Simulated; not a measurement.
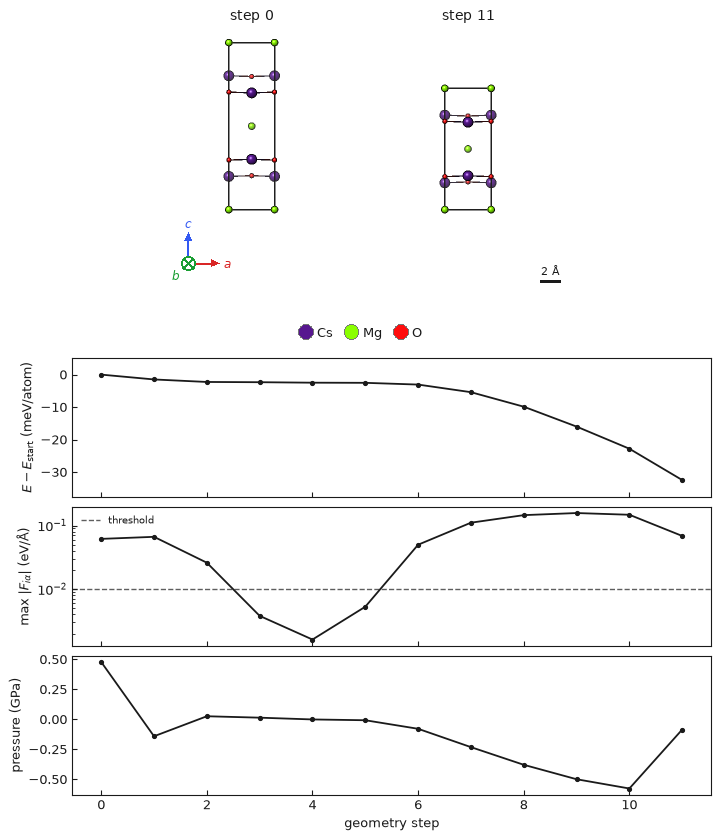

First and last geometry of a relaxation of crystalline Cs$_{2}$MgO$_{2}$ (built on the Y2TeS2-71 type type), with the history of the run. Style: ball-and-stick. Shown: the conventional cell (2 times the calculation's cell), along the b axis. Lengths and directions refer to the drawn axes.

Computed with DFT, r2SCAN+rVV10, plane waves, PAW. Settings: plane-wave cutoff 500 eV; k-point mesh 6 × 6 × 6; occupations fermi dirac; smearing width 0.03 eV; no spin polarisation; cell and atoms relaxed; force threshold 0.01 eV/Å; at most 120 steps.

Did the run converge, and what did it change?

The run was cut off at its time limit before the relaxation converged, so the last structure is only a point on the way. The energy falls by 32.4 meV per atom in 11 geometry steps. Largest force component: 0.062 eV/Å at the start, 0.069 eV/Å at the end. Pressure: 0.48 GPa at the start and −0.09 GPa at the end. The largest moves relative to the cell, 0.31 Å, are those of O atoms. Largest moves by element: O 0.31 Å, Cs 0.27 Å. Mg stays in place. The drawn cell changes as follows: a 4.629 → 4.687 Å (+1.3 %), b 5.244 → 6.242 Å (+19.0 %), c 16.922 → 12.287 Å (−27.4 %); the volume changes by −12.5 %. Some distances before and after: Cs–O 2.316 → 2.345 Å. The space group stays Immm (No. 71).

```csv
step,"E − E(0), meV/atom","largest force component, eV/Å","pressure, GPa","volume, Å³/atom"
0,0.00,0.0616,0.48,41.071
1,-1.49,0.0664,-0.14,41.734
2,-2.26,0.0260,0.03,41.434
3,-2.34,0.0038,0.01,41.453
4,-2.48,0.0016,0.00,41.377
5,-2.53,0.0053,-0.01,41.381
6,-3.06,0.0499,-0.08,41.385
7,-5.40,0.1107,-0.23,41.171
8,-9.87,0.1456,-0.38,40.584
9,-15.99,0.1571,-0.50,39.609
10,-22.81,0.1476,-0.58,38.298
11,-32.45,0.0686,-0.09,35.944
```

The r2SCAN+rVV10 relaxation behind this (5 atoms in its input) was stopped at its time limit after 12 min of wall time on 2 threads of Intel Xeon at 2.5 GHz (Skylake/Cascade Lake), with a peak memory of 1.2 GiB. Launch command: `dft run input.yaml --threads 2 --pin off --max-ram 2211MiB --backend cpu --events-out ev --progress --plain --runs-dir out`. The host was shared, and the program was a development build.
